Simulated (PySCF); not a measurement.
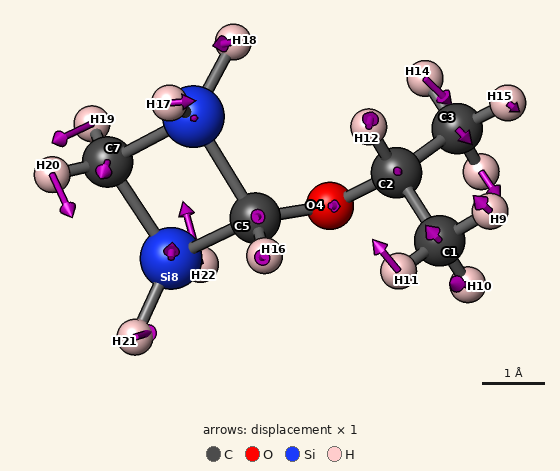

This is a relaxation of C$_{5}$H$_{14}$OSi$_{2}$. The starting structure is drawn; purple arrows show the displacements, at their true length. The two geometries are superimposed by the best rigid fit.

The picture is a ball-and-stick view, seen at a tilt.

The start comes from GFN2-xTB. Its atoms were then displaced at random by about 0.01 Å.

The calculation used PySCF, PBE0-D3(BJ)/def2-SVP geometry optimisation, gas phase. 

> Which element moves most?

Hydrogen: up to 1.09 Å, against 0.54 Å for carbon.

> What did the optimiser do to the structure, and how much energy did it gain?

The largest moves after the best rigid fit, 1.09 Å, are those of H atoms. By element the largest moves are H 1.09 Å, C 0.54 Å, Si 0.38 Å, O 0.25 Å. Some distances before and after: C–H 1.078 → 1.116 Å, C–H 1.065 → 1.100 Å, H–Si 1.461 → 1.496 Å, C–Si 1.934 → 1.903 Å. Bond angles that change, for instance: O–C–Si 114.1° → 124.0°, Si–C–H 114.8° → 105.5°, Si–C–H 113.9° → 105.0°. Among other motions, torsion angles change about C–Si by about 30°, C–Si by about 30°, C–Si by about 25°. After 17 geometry steps the energy has fallen by 8.19 kcal/mol. Cost: 10 min on 1 thread of Arm Neoverse N1, with other jobs on the host.
